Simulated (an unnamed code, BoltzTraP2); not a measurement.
Below: the electronic bands of MgPbO2 (invented, alpha-NaFeO2 type), space group R-3m.

Level of theory: DFT PBEsol, scalar-relativistic, plane waves, PAW, in the unnamed code. Run with cutoff 420 eV, 9×9×9 k-mesh, Gaussian occupations, smearing width 0.01 eV, band mesh 18×18×18. Semilocal functionals usually give gaps that are too small, and light masses that are too light along with them. Spin–orbit coupling is left out, which can shift and split bands of the heavier elements. The structure was built on a prototype and is not known to exist; its stability against other structures was not tested.

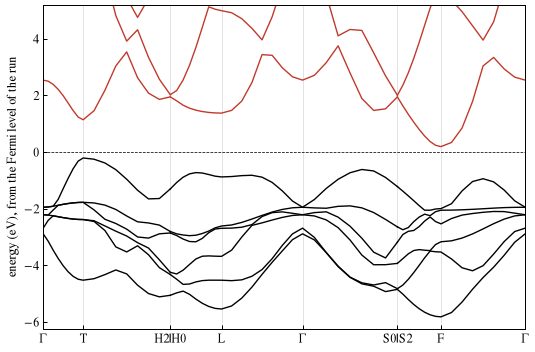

Electronic bands along the path; lines of filled and empty bands in two colours.

Question: What are the main numbers here, and why do they look so?

The 36 valence electrons fill 18 bands exactly, which allows a gap. The path shows an indirect gap of 0.40 eV (valence top at T, conduction bottom at F). The least direct gap is 1.35 eV.

The electronic bands at the labelled points (eV, zero at the Fermi level of the run; v1 is the highest filled band, c1 the lowest empty one):

```
     point     v4     v3     v2     v1    c1    c2    c3
         Γ  -2.22  -2.22  -1.95  -1.95  2.54  6.05  8.45
         T  -2.39  -1.78  -1.78  -0.21  1.14  7.01  8.66
        H2  -4.25  -2.86  -2.81  -1.31  1.94  2.02  6.05
jump to H0  -4.25  -2.86  -2.81  -1.31  1.94  2.02  6.05
         L  -3.69  -2.69  -2.61  -0.88  1.37  4.99  6.10
         Γ  -2.22  -2.22  -1.95  -1.95  2.54  6.05  8.45
        S0  -3.93  -3.18  -2.65  -1.22  1.94  2.00  6.06
jump to S2  -3.93  -3.18  -2.65  -1.22  1.94  2.00  6.06
         F  -3.17  -2.54  -2.06  -2.00  0.19  5.55  5.92
         Γ  -2.22  -2.22  -1.95  -1.95  2.54  6.05  8.45
```

Measured cost of this study's runs, whether or not they are used above (MgPbO2, 4 atoms), all on 2 threads of Arm Neoverse V1, shared host:

| program | run | level | k-mesh | cutoff | dense mesh | runs | wall time |
| --- | --- | --- | --- | --- | --- | --- | --- |
| unnamed code | SCF | PBEsol | 6×6×6 | 420 eV | – | 1 | 1.2 s |
| unnamed code | cell relaxation | PBEsol | 9×9×9 | 420 eV | – | 3 | 11 to 17 s each |
| unnamed code | SCF, dense-mesh levels and bands, from a saved state | PBEsol | 9×9×9 | 420 eV | 18×18×18 | 2 | 16 s each |
| unnamed code | SCF and states at listed k-points, from a saved state | PBEsol | 9×9×9 | 420 eV | – | 2 | 3.7 to 7.7 s each |
| BoltzTraP2 | BoltzTraP2 interpolation and integration | PBEsol | – | – | 18×18×18 | 1 | 6.7 s |
| unnamed code | relaxation of atoms and states at listed k-points | PBEsol | 9×9×9 | 420 eV | – | 6 | 6.6 to 27 s each |
| unnamed code | relaxation of atoms (altered settings) | PBEsol | 9×9×9 | 420 eV | – | 1 | 2.1 s |
| unnamed code | DFPT phonons | PBEsol | 9×9×9 | 420 eV | – | 1 | 3.8 min |
| unnamed code | SCF | – | 9×9×9 | 500 eV | – | 1 | 8.1 s |
| unnamed code | SCF, dense-mesh levels and bands, from a saved state | – | 9×9×9 | 500 eV | 18×18×18 | 1 | 32 s |
| unnamed code | SCF and states at listed k-points, from a saved state | – | 9×9×9 | 500 eV | – | 2 | 6.9 to 13 s each |
| BoltzTraP2 | BoltzTraP2 interpolation and integration | – | – | – | 18×18×18 | 1 | 8.3 s |
| unnamed code | SCF, dense-mesh levels and bands, from a saved state (altered settings) | PBEsol | 9×9×9 | 200 eV to 420 eV | 6×6×6 to 18×18×18 | 2 | 4.8 to 7.2 s each |
| unnamed code | SCF (altered settings) | PBEsol | 9×9×9 | 200 eV | – | 1 | 1.6 s |
| unnamed code | SCF and states at listed k-points, from a saved state (altered settings) | PBEsol | 9×9×9 | 200 eV | – | 3 | 1.9 to 3.5 s each |

[Launcher and loader lines and one remark on files are left out of these logs.]

[Logs are printed without paths, hosts, clocks, repeated set-up lines and the standing remarks that a program may print on its own settings, such as how far it seeks lower states.]

[Hosts, paths, dates, database ids (printed as entryN), source tags and the programs' standing remarks are cut or masked in the printed files.]
